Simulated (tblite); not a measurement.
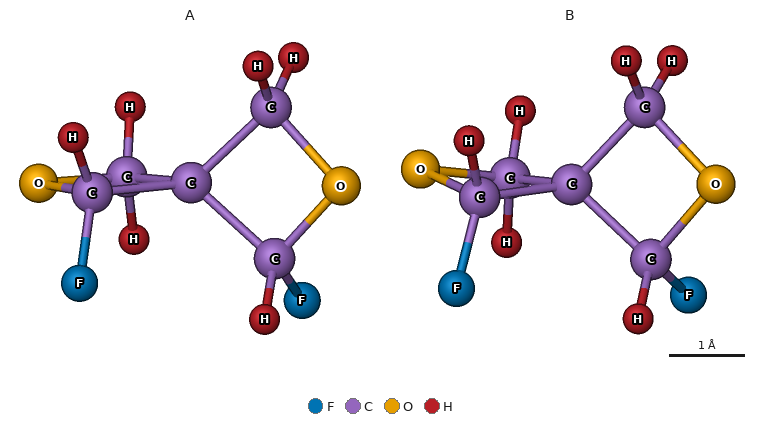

Two geometries of C$_{5}$H$_{6}$F$_{2}$O$_{2}$, drawn at one scale. One is the start of a relaxation, the other its converged end. Style: ball-and-stick. Shown at a tilt.

Level of theory: GFN2-xTB geometry optimisation, gas phase in tblite. 

Question: Which of the two is the end point?

Answer: Structure A is the relaxed one. After 39 geometry steps the energy has fallen by 11.1 kcal/mol. An H atom moves most after the best rigid fit: 0.23 Å. By element the largest moves are H 0.23 Å, O 0.20 Å, C 0.13 Å, F 0.13 Å. Some distances before and after: C–O 1.476 → 1.393 Å, C–C 1.480 → 1.532 Å, C–O 1.469 → 1.437 Å, C–F 1.342 → 1.367 Å. Bond angles that change, for instance: F–C–H 111.9° → 106.3°, O–C–H 108.9° → 114.1°, F–C–C 118.3° → 113.1°. Cost: 0.27 s on 1 thread of Intel(R) Xeon(R) Platinum 8488C, on a shared host.
